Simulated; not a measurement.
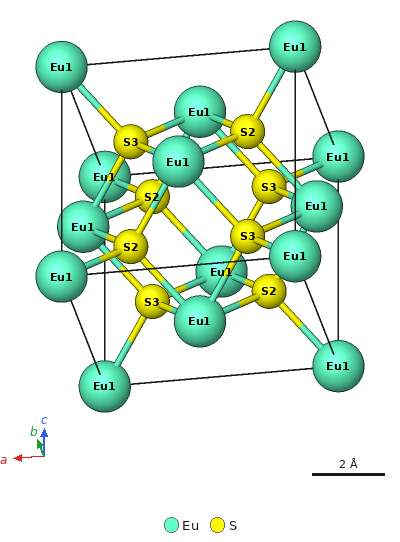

*The structure (ball-and-stick view of the cell 4 times as large as that of the calculation, set on its symmetry axes, seen at an oblique angle; atoms are numbered from 1 in the order of the input). An atom can appear more than once, as a periodic image.*

**Single-point calculation, with input and output: EuS2 (part 1 of 3)**

The run: single-point calculation of EuS2 (Fm-3m, 3 atoms in the cell). Method and program: DFT PBE+U, scalar-relativistic, plane waves, PAW, Ueff = 6 eV on Eu f, spin-polarised.

The structure was built on a prototype by a generator; it need not be a known phase. It belongs to a series of runs on one base structure; here: volume 24.799 Å³/atom. Figures and captions count atoms from 1; the log counts them from 0 in places.

### Input file
```yaml
crystal:
  lattice:
    - [0.0, 3.3381688656, 3.3381688656]
    - [3.3381688656, 0.0, 3.3381688656]
    - [3.3381688656, 3.3381688656, 0.0]
  atoms:
    - { symbol: Eu, position: [0.0, 0.0, 0.0], spin: 7.05 }
    - { symbol: S, position: [0.25, 0.25, 0.25] }
    - { symbol: S, position: [0.75, 0.75, 0.75] }
basis:
  ecutwfc: 420
  ecutrho_ratio: 4
kpoints:
  mp_grid: { grid: [8, 8, 8] }
hamiltonian:
  xc: pbe
  hubbard:
    sites:
      - { species: Eu, l: f, u_eff: 6.0, starting_ns: start.occupation_matrices }
    ns_hold: { iters: 6 }
scf:
  occupations: { method: gaussian, width: 0.05 }
  lower_state_search: "off"
output:
  forces: true
  stress: true
  eigenvalues: true
  populations: true
  hubbard: { sites: [{ species: Eu, l: f }] }
magnetization:
  spin_polarized: true
```

Machine: 2 threads of Arm Neoverse V2, 24 GiB of memory available, shared host.

Run as:
```bash
dft run input.yaml --threads 2 --pin off --max-ram 2662MiB --backend cpu --events-out ev --progress --plain --runs-dir out
```

### Log
```
Eu: projections on atomic orbitals take those of the free atom [Kr 4d10] 4f7 5s2 5p6 5d0 6s2, of charge +0.00 (hamiltonian.pseudopotentials.projection_atoms); the dataset's partial waves leave at most 1.0e-3 of an orbital's norm unspanned inside its sphere
S: projections on atomic orbitals take those of the free atom [Ne] 3s2 3p4, of charge +0.00 (hamiltonian.pseudopotentials.projection_atoms); the dataset's partial waves leave at most 1.6e-7 of an orbital's norm unspanned inside its sphere
hamiltonian.hubbard.sites[].starting_ns: atoms 0 take their starting occupation matrices from start.occupation_matrices, whose run converged (SHA-256 )
Engine: dft, aarch64-unknown-linux-gnu
Pseudopotentials: kind: paw
Pseudopotential: Eu, paw, valence charge 17, recommended cutoff 420 eV (normal), Eu.paw
Pseudopotential: S, paw, valence charge 6, recommended cutoff 420 eV (normal), S.paw
Functional definition: PBE
  parameter kappa = 0.804
  parameter beta = 0.06672455060314922
  exchange = pbe_x(kappa = kappa, mu = beta*pi^2/3)
  correlation = pbe_c(beta = beta)
Crystal: 3 atoms, lattice volume = 74.397 Å³
Basis set: ecut = 420 eV, 1459 PW (Γ), exchange–correlation on 64×64×64 points (8 copies of the dense FFT grid, shifted against one another)
Bands: 23, of which v1, the nominal top of the filled ones, is band 15 counted from 1 (14 counted from 0)
Symmetry: 48 space group operations
Space group: Fm-3m (ITA 225), of the structure as read, at distance tolerance 4.2e-5 Å
Magnetic group: BNS 225.116 (UNI 1618), of the structure as read, at distance tolerance 4.2e-5 Å
k-points: 29 of 512
Non-local potential: Eu, projectors of the file, l = 0: 3, l = 1: 2, l = 2: 2, l = 3: 3
Non-local potential: S, projectors of the file, l = 0: 2, l = 1: 2, l = 2: 2
PAW form: soft (Blöchl's): semilocal exchange-correlation on the pseudo side does not see the compensation charge
PAW one-centre angular grid: Eu, 590 points (default); XC on 64 Gauss nodes
PAW one-centre angular grid: S, 110 points (default); XC on 64 Gauss nodes
Initial density: superposition of atomic densities (chi_scale 0.1, normalization cell)
Starting moments: Σ|m| = 7.05 μB on 1 of 3 sites
Initial wavefunctions: pseudopotential atomic-orbital guess
Functional: x = pbe(κ = 0.804, μ = 0.2195149727645171), c = pbe(β = 0.06672455060314922)
iter 1 solved again at ethr=2.96e-3 eV; its pass at ethr=3.10e-3 eV (dr2=8.57e-1 eV) is discarded
```

Timing: the PBE+U single point behind this (3 atoms in its input) took 17 s of wall time on 2 threads of Arm Neoverse V2. The machine was shared, and the program was a development build.
